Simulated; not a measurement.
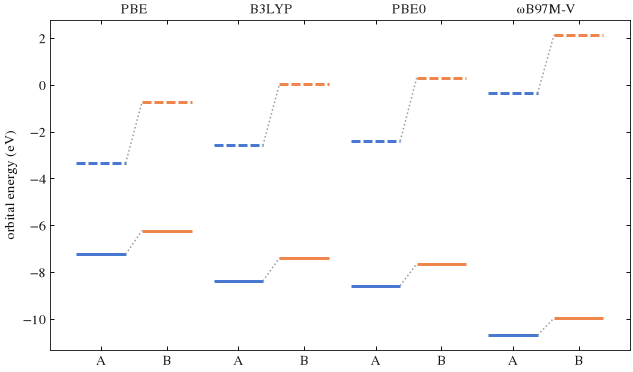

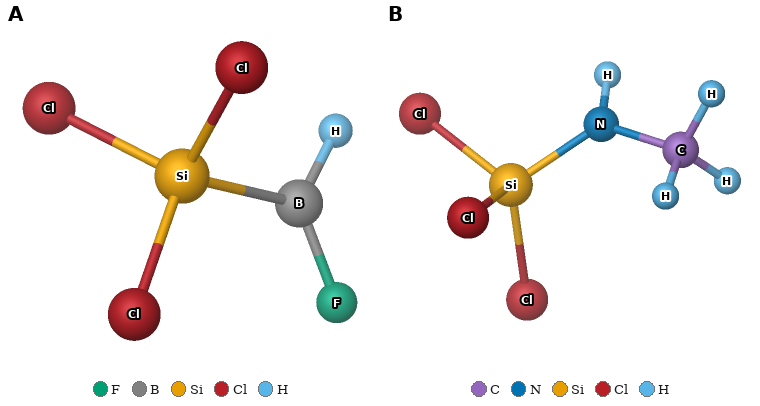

One change: A, BSiHCl₃F (SMILES FB[Si](Cl)(Cl)Cl), becomes B, CH₄Cl₃NSi (SMILES CN[Si](Cl)(Cl)Cl). BHF (bound through B) on Si is replaced by CH₄N (bound through N). HOMO (solid) and LUMO (dashed) computed in def2-TZVPP at PBE0-D4/def2-TZVP geometries, both minima by their frequencies, gas phase. Empty levels above zero depend strongly on the basis.

### What does the change do to HOMO and LUMO?

PBE: the HOMO rises by 1.01 eV, the LUMO rises by 2.62 eV, and the separation goes from 3.90 to 5.51 eV. B3LYP: the HOMO rises by 0.99 eV, the LUMO rises by 2.61 eV, and the separation goes from 5.80 to 7.42 eV. PBE0: the HOMO rises by 0.94 eV, the LUMO rises by 2.70 eV, and the separation goes from 6.18 to 7.95 eV. ωB97M-V: the HOMO rises by 0.73 eV, the LUMO rises by 2.49 eV, and the separation goes from 10.33 to 12.09 eV.

### Do the functionals agree on the effect?

They agree on the direction for both levels; the HOMO shift lies between 0.73 and 1.01 eV and the LUMO shift between 2.49 and 2.70 eV, while the separations themselves differ by up to 6.6 eV between functionals.
